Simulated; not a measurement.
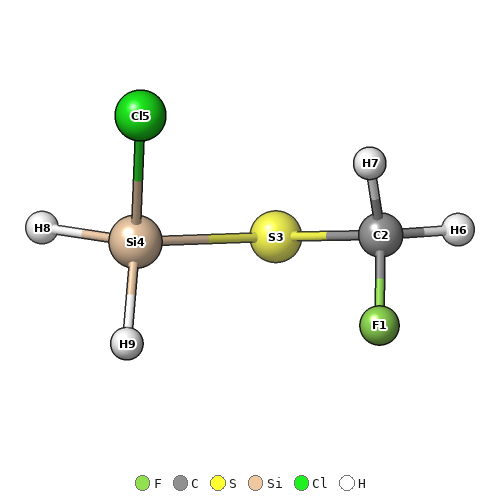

The system is CH4ClFSSi, SMILES FCS[SiH2]Cl; the picture shows the reference structure. Coordinates scanned: (1) dihedral F1–C2–S3–Si4; (2) dihedral C2–S3–Si4–Cl5. Nothing is relaxed (all other coordinates rigid). The grid has 18 × 18 points. All energies are given in kJ/mol relative to the relaxed molecule at the same level. Energies and slopes of some neighbouring points disagree (a jump in structure or state, or too coarse a mesh). These are results of RKS PBE0-D4/def2-SVP, not measurements.

Its coordinates:

```xyz
9

F     1.6839    0.5203    0.9694
C     1.4182    0.4876   -0.3622
S     0.4734   -0.9906   -0.8462
Si   -1.3030   -0.6652    0.2966
Cl   -2.0689    1.2166   -0.1111
H     2.3595    0.4376   -0.9316
H     0.8513    1.3902   -0.6392
H    -2.2562   -1.7120   -0.1543
H    -1.0698   -0.7307    1.7615
```

Range: dihedral F1–C2–S3–Si4 from −180 to 160°; dihedral C2–S3–Si4–Cl5 from −180 to 160°.

What landscape does the calculation give?

The lowest grid point is at dihedral F1–C2–S3–Si4 = 60°, dihedral C2–S3–Si4–Cl5 = 60°, 0.32 kJ/mol from the relaxed molecule at the same level. Some other grid points that lie below all their computed neighbours, which need not make them true minima: dihedral F1–C2–S3–Si4 = 60°, dihedral C2–S3–Si4–Cl5 = −80° (7.3 kJ/mol higher); dihedral F1–C2–S3–Si4 = −60°, dihedral C2–S3–Si4–Cl5 = −60° (7.3 kJ/mol higher); dihedral F1–C2–S3–Si4 = −60°, dihedral C2–S3–Si4–Cl5 = 80° (7.3 kJ/mol higher). The highest grid point, dihedral F1–C2–S3–Si4 = 0°, dihedral C2–S3–Si4–Cl5 = 0°, lies 186.4 kJ/mol above the lowest.

| dihedral C2–S3–Si4–Cl5 ↓, dihedral F1–C2–S3–Si4 → | −180 | −140 | −100 | −60 | −20 | 20 | 60 | 100 | 140 |
| --- | --- | --- | --- | --- | --- | --- | --- | --- | --- |
| 140 | 36.0 | 30.8 | 23.1 | 20.3 | 31.3 | 23.0 | 11.9 | 20.0 | 32.5 |
| 100 | 27.0 | 23.9 | 15.5 | 9.9 | 17.5 | 20.2 | 7.6 | 12.4 | 22.9 |
| 60 | 18.5 | 16.5 | 11.6 | 12.2 | 18.3 | 7.7 | 0.3 | 5.8 | 15.2 |
| 20 | 29.2 | 30.1 | 19.7 | 29.5 | 128.8 | 62.6 | 9.5 | 16.6 | 26.3 |
| −20 | 33.1 | 32.1 | 23.4 | 14.5 | 66.6 | 131.6 | 30.5 | 19.5 | 31.5 |
| −60 | 23.8 | 20.4 | 12.4 | 7.6 | 15.5 | 23.3 | 13.9 | 12.9 | 20.7 |
| −100 | 27.2 | 22.7 | 13.7 | 10.9 | 28.3 | 20.6 | 7.6 | 12.9 | 23.5 |
| −140 | 32.8 | 30.0 | 17.4 | 10.9 | 24.2 | 32.3 | 14.9 | 17.3 | 26.4 |
| −180 | 36.0 | 31.9 | 22.4 | 17.3 | 21.3 | 20.6 | 16.0 | 20.8 | 30.2 |

The table holds every second grid line.

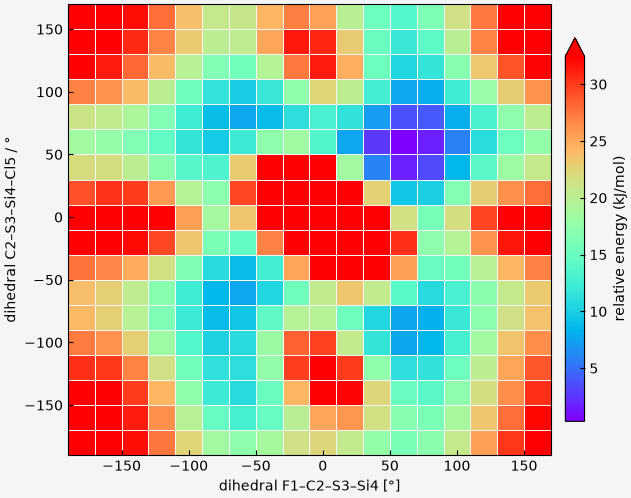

The picture shows one coloured cell a grid point, one colour for all values above the top of the scale.

Each point was launched as `dft run input.yaml --threads 1 --pin off --max-ram 2560MiB --backend cpu --events-out ev --progress --plain --runs-dir out`. Time for the 324 points that were run: 22 min on 1 thread of Intel(R) Xeon(R) Platinum 8488C (Sapphire Rapids), on a shared host.
